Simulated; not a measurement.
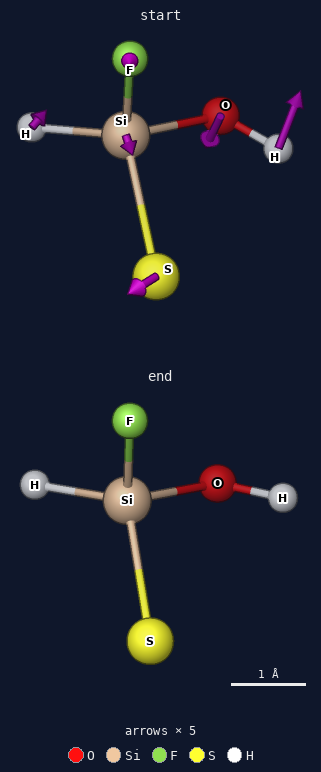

The structure of SiH2SOF (multiplicity 2) (coarse preliminary run) before (top) and after (bottom) a relaxation, at one scale. The purple arrows give the displacements, 5 times their true length.

Style: ball-and-stick. Shown at a tilt.

The start comes from a force field.

Method: UKS PBE-D4/def2-SVP.

Input file:
```yaml
crystal:
  periodic: [false, false, false]
  atoms:
    - {symbol: O, position_ang: [-0.088500, 0.470700, -1.208100]}
    - {symbol: Si, position_ang: [-0.207700, 0.084600, 0.376300]}
    - {symbol: F, position_ang: [0.773300, 1.030700, 1.169600]}
    - {symbol: S, position_ang: [0.583800, -1.892700, 0.421200]}
    - {symbol: H, position_ang: [0.564500, 0.030200, -1.707900]}
    - {symbol: H, position_ang: [-1.583300, 0.212600, 0.902900]}
basis:
  gaussian: {orbitals: def2-SVP}
magnetization: {spin_polarized: true, initial_magnetization: 1}
hamiltonian: {xc: pbe, dispersion: d4}
relax: {f_tol: 0.03, max_steps: 200}
```

Q: Describe what moved and what it gained.

A: The atom that moves furthest after the best rigid fit is H5 (0.17 Å). Largest moves by element: H 0.17 Å, O 0.16 Å, S 0.12 Å, Si 0.06 Å, F 0.06 Å. Among the contacts that change: Si2–F3 1.577 → 1.636 Å, O1–H5 0.933 → 0.975 Å, O1–Si2 1.635 → 1.668 Å, Si2–H6 1.479 → 1.487 Å. Bond angles that change, for instance: O1–Si2–H6 113.1° → 106.0°, O1–Si2–F3 107.5° → 112.3°, O1–Si2–S4 102.3° → 106.4°. Among other motions, groups turn about O1–Si2 by about 25°. The energy falls by 19.7 kJ/mol in 4 accepted moves (5 points after the start). The largest force component goes from 2.1 to 0.029 eV/Å. The line search rejected the trial step at point 4 of the run, counted from 0.

A run of the calculation behind this (6 atoms in its input) needed 19 s (wall time) on 2 threads (processor not recorded). The program was a development build.
